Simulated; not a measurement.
Input file:

```
crystal:
  lattice:
    - [2.8467640396, 0.0004138463, 0.0011433294]
    - [1.2312794709, 5.1200467709, 0.0022917315]
    - [0.6542980221, 2.332144579, 7.2993926297]
  atoms:
    - { symbol: Mg, position: [0.4524453123, 0.8747273574, 0.0777059892] }
    - { symbol: Mg, position: [0.5761439505, 0.2719078589, 0.2552859581] }
    - { symbol: Ti, position: [0.9323959398, 0.9849608929, 0.7153892369] }
    - { symbol: Ti, position: [0.1110670527, 0.7011576311, 0.4634935416] }
    - { symbol: Ti, position: [0.1726220549, 0.4186361115, 0.8219062694] }
    - { symbol: O, position: [0.7197779441, 0.4146504755, 0.6218683595] }
    - { symbol: O, position: [0.5415781445, 0.6893691494, 0.8686118613] }
    - { symbol: O, position: [0.4939696011, 0.9779238562, 0.5090721177] }
basis:
  ecutwfc: 420
kpoints:
  mp_grid: { grid: [12, 6, 4] }
  band_path:
    path:
      - [[0.0, 0.0, 0.0], [-0.5, 0.0, 0.0]]
      - [[0.0, 0.0, -0.5], [0.0, 0.0, 0.0], [0.0, -0.5, 0.0]]
      - [[-0.5, -0.5, -0.5], [0.0, 0.0, 0.0], [0.0, -0.5, -0.5]]
      - [[-0.5, -0.5, 0.0], [0.0, 0.0, 0.0], [-0.5, 0.0, -0.5]]
    npoints: 14
hamiltonian:
  xc: pbe
  hubbard: { sites: [{ species: Ti, l: d, u_eff: 4.0 }] }
scf:
  occupations: { method: gaussian, width: 0.1 }
  n_extra_bands: 20
output:
  forces: true
  stress: true
  eigenvalues: true
  populations: true
  dos: { projected: true, de: 0.02, nscf_kmesh: { grid: [15, 8, 5] } }
  bader: true
  write_density: true
  write_potential: true
  elf: true
  volumetric_format: npy
```

Run with:

```sh
dft run input.yaml --threads 1 --pin off --max-ram 2560MiB --backend cpu --events-out ev --progress --plain --runs-dir out
```

Below, planes, directions and counts refer to the conventional cell (a = 2.85 Å, b = 5.27 Å, c = 7.69 Å, α = 71.63°, β = 85.10°, γ = 76.47°).

Space group P1; a cell that goes back to a database of computed crystals (as listed there, or changed since), not necessarily the ambient phase; a generated structure, not necessarily the stable one; not relaxed (largest force 0.5 eV/Å); computed pressure about 4 GPa in this cell; computed without spin polarisation; Hubbard U of 4 eV on Ti d only.

Method: DFT PBE+U, scalar-relativistic, plane waves, PAW.

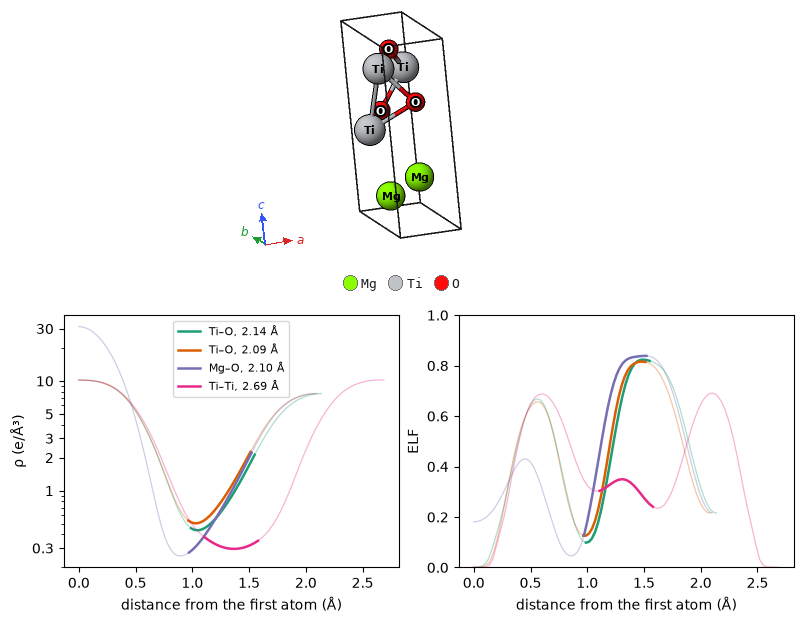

Mg2Ti3O3. Valence pseudo-density and electron localisation function along straight lines between neighbouring atoms. Thin, pale parts lie inside the atomic spheres. The structure is drawn too.

The density is the valence pseudo-density of a PAW calculation; it isn't the true density close to the nuclei.

What can be read from the curves?

Answer. Ti–O (2.14 Å): the density is about 0.44 e/Å³ at the midpoint; the ELF peaks at about 0.80 in the valence shell of O, 0.6 Å from its nucleus, and is about 0.15 at the midpoint: no shared electron pair shows on this line.
Ti–O (2.09 Å): ρ at the midpoint is about 0.51 e/Å³; the ELF peaks at about 0.80 in the valence shell of O, 0.6 Å from its nucleus, and is about 0.15 at the midpoint (no localised pair shows between them).
Mg–O (2.10 Å): the density is about 0.33 e/Å³ at the midpoint; the ELF peaks at about 0.85 in the valence shell of O, 0.6 Å from its nucleus, and is about 0.30 at the midpoint (no localised pair shows between them).
Ti–Ti (2.69 Å): ρ at the midpoint is about 0.3 e/Å³; the ELF is about 0.35 at the midpoint.

Cost: the PBE+U single point behind this (8 atoms in its input) needed 4.3 min of wall time on one thread of Intel Xeon 6975P-C (Granite Rapids), with a peak memory of 2 GiB. The host was shared with other jobs. The program was a development build.
